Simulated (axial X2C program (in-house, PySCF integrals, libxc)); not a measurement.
## Relativistic diatomic calculation for Sr₂⁻

- system: Sr₂⁻, single determinant with Ω = 3/2.
- method: PBE0, two-component X2C with atomic mean-field Coulomb and Gaunt terms, Sr dyall-acv3z (cores contracted) (axial X2C program (in-house, PySCF integrals, libxc))

Outcome:

| quantity | value |
| --- | --- |
| outcome | not converged in a step after the SCF shown |
| hardware | 1 thread of Arm Neoverse V1, 24 GiB of memory available, shared host |
| wall time | 22 s |
| peak memory | 0.82 GiB |

What went wrong:

The SCF whose log is shown converged, but a later step did not. The run therefore gave no full result.

The input:
```
{"zs": [38, 38], "q": -1, "bas": ["dyall-acv3z", "dyall-acv3z"], "levels": ["PBE0", "HF", "TPSS"], "cc": true, "r0": 3.7, "thr": -1.0, "nmax": 90, "npts": 10, "nst": 2, "ntry": 6}
```

The line is the task of a batch: nuclear charges, charge, bases, the levels to run, a first guess of the distance and further settings. This report covers PBE0 with spin-orbit coupling. The log is that of the reference distance 4.214 Å.

The run was one of a batch that the task file lists, launched with:
```bash
python <driver script> task.json out
```

The program's output:
```
two-component X2C + atomic mean field  PBE0
basis functions 298  fitting functions 1520  grid points 5812
iter        total energy     max residual
   1      -6355.416497462     2.64e+00
   2      -6355.618272720     6.95e-02
   3      -6355.620164848     6.38e-03
   4      -6355.620373627     1.81e-02
   5      -6355.620528439     1.75e-03
   6      -6355.620530930     2.45e-04
   7      -6355.620531584     2.71e-04
   8      -6355.620531834     9.78e-05
   9      -6355.620532013     7.08e-05
  10      -6355.620532052     1.18e-05
  11      -6355.620532065     8.97e-06
  12      -6355.620532068     4.25e-06
converged
one-electron -9160.50659453  Coulomb 2837.40159874  exact exchange -51.97175689  xc functional -159.21237685  nuclear repulsion 181.33172581  atomic mean-field constant -2.66312835
```

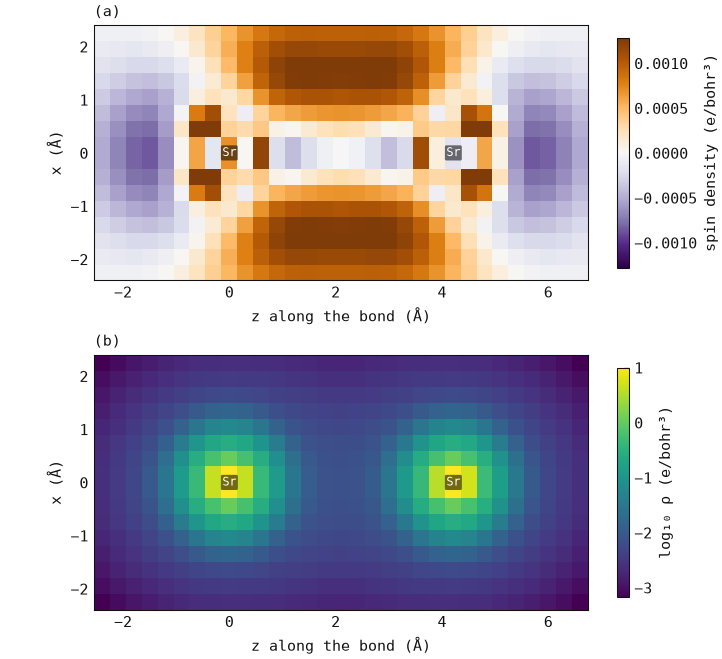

**Figure 1.** (a) spin density; (b) electron density on a logarithmic scale, in a plane that holds the axis, at 4.21 Å, on points 0.3 Å apart (one half computed, the other mirrored); the structure near the nuclei is finer than these points.

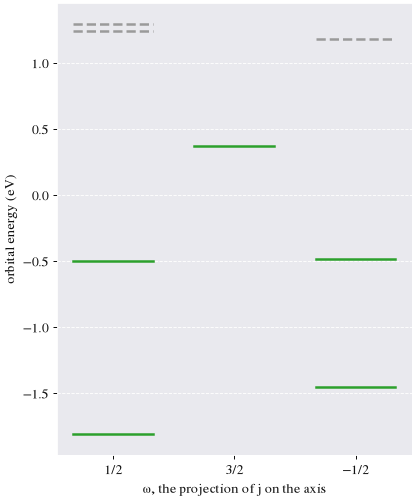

**Figure 2.** Orbital energies near the frontier at 4.21 Å, filled (solid) and empty (dashed). The highest filled spinor (3/2; 39 % Sr p, 39 % Sr p) lies at 0.37 eV, the lowest empty one (−1/2; 46 % Sr p, 46 % Sr p) at 1.18 eV. A filled level above zero is held only by the finite basis .
